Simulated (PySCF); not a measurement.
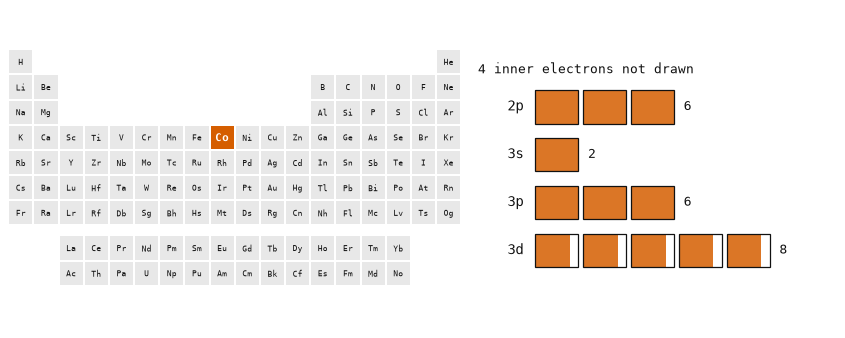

*Left, the place of cobalt in the periodic table; right, the outer shells of the nominal configuration: a box for each of the 2l + 1 orbitals, shaded by the share of the shell that is filled, with the electron count at the right.*

**Co⁺: atomic calculation**

Co⁺, configuration 1s2 2s2 2p6 3s2 3p6 3d8, multiplicity 3. Computed at this level: unrestricted PBE, ANO-RCC-VTZP, spin-free X2C-1e, Gaussian nucleus (PySCF).

### Input
```python
from pyscf import gto, scf, dft, mp, cc
import basis_set_exchange as bse
mol = gto.M(atom="Co 0 0 0", charge=1, spin=2, symmetry="D2h",
            basis=gto.basis.parse(bse.get_basis("ANO-RCC-VTZP", elements=["Co"], fmt="nwchem")),
            nucmod="G")
mf = dft.UKS(mol, xc="PBE").sfx2c1e()
mf.irrep_nelec = {'Ag': (5, 3), 'B1g': (1, 1), 'B2g': (1, 1), 'B3g': (1, 1), 'B1u': (2, 2), 'B2u': (2, 2), 'B3u': (2, 2)}
mf.kernel()
```

The script is an equivalent of what the driver set up; the driver started from orbitals of its own, so the log can be shorter than this script's would be, and it computed the properties (radii, ⟨L²⟩, response) afterwards. It held the occupations shell by shell, which the script's counts by irreducible representation don't always enforce.

### Output (extracts)
```
damping factor = 0
level_shift factor = 0
DIIS = <class 'pyscf.scf.diis.CDIIS'>
diis_start_cycle = 1
diis_space = 10
diis_damp = 0
SCF conv_tol = 1e-09
SCF conv_tol_grad = None
number electrons alpha = 14  beta = 12
XC functionals = PBE
    J. P. Perdew, K. Burke, and M. Ernzerhof.,  Phys. Rev. Lett. 77, 3865 (1996)
    J. P. Perdew, K. Burke, and M. Ernzerhof.,  Phys. Rev. Lett. 78, 1396 (1997)
    J. P. Perdew, K. Burke, and M. Ernzerhof.,  Phys. Rev. Lett. 77, 3865 (1996)
    J. P. Perdew, K. Burke, and M. Ernzerhof.,  Phys. Rev. Lett. 78, 1396 (1997)
cycle= 1 E= -1392.70981019404  delta_E= -0.00272  |g|= 0.158  |ddm|= 0.139
cycle= 2 E= -1392.69141329706  delta_E= 0.0184  |g|= 0.354  |ddm|= 0.164
cycle= 3 E= -1392.7145284411  delta_E= -0.0231  |g|= 0.00364  |ddm|= 0.11
cycle= 4 E= -1392.71453147708  delta_E= -3.04e-06  |g|= 0.000734  |ddm|= 0.00183
cycle= 5 E= -1392.71453158976  delta_E= -1.13e-07  |g|= 1.74e-05  |ddm|= 0.000284
cycle= 6 E= -1392.71453158989  delta_E= -1.31e-10  |g|= 3.65e-06  |ddm|= 1.51e-05
converged SCF energy = -1392.71453158989  <S^2> = 2.0008609  2S+1 = 3.0005739
```

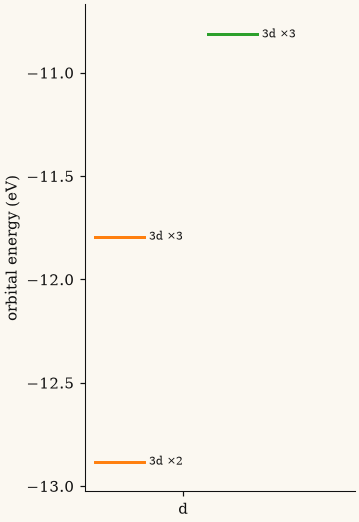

*Orbital energies of the mean field, from the top down to −12.9 eV, by angular momentum, α spin at the left of each column and β at the right; ×n counts the orbitals under one label. Empty levels that the record names by l alone aren't drawn.*

The highest filled orbital is 3d β at −10.8 eV, the lowest empty one s α at −11.1 eV.

### Summary

- outcome: converged
- total energy: −1392.7145 hartree
- ⟨S²⟩: 2.001
- ⟨L²⟩: 12.01
- SCF iterations: 6
- hardware: 1 CPU thread, shared host
- CPU time: 1.6 s (integrals apart)
